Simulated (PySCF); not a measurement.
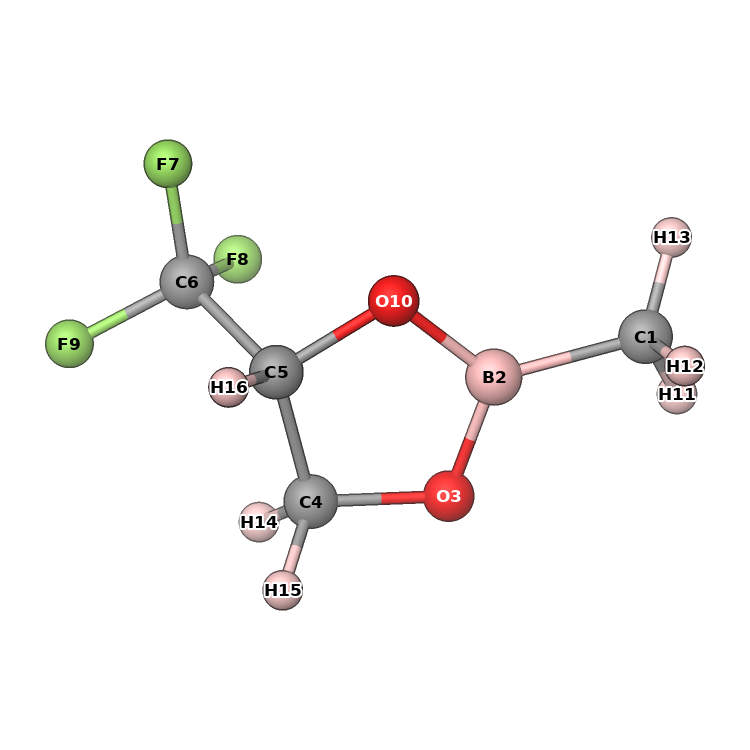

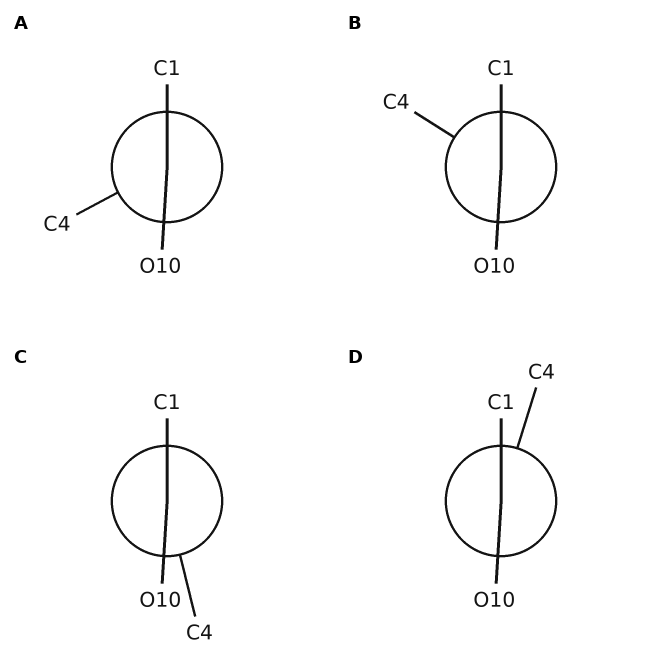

Atoms fade into the background with distance from the viewer. Bonds that would overlap in a projection are set slightly apart. Geometry: a frame of a GFN2-xTB molecular-dynamics simulation, not a minimum.

Q: Which Newman projection shows the view along B2–O3, with B2 in front?

A: C. The torsion angle O10–B2–O3–C4 is −1°, synperiplanar (eclipsed).

Time and hardware: the PBE0/pcSseg-1 NMR shielding run behind this (16 atoms in its input) took 85 s of wall time on one thread (processor not recorded).
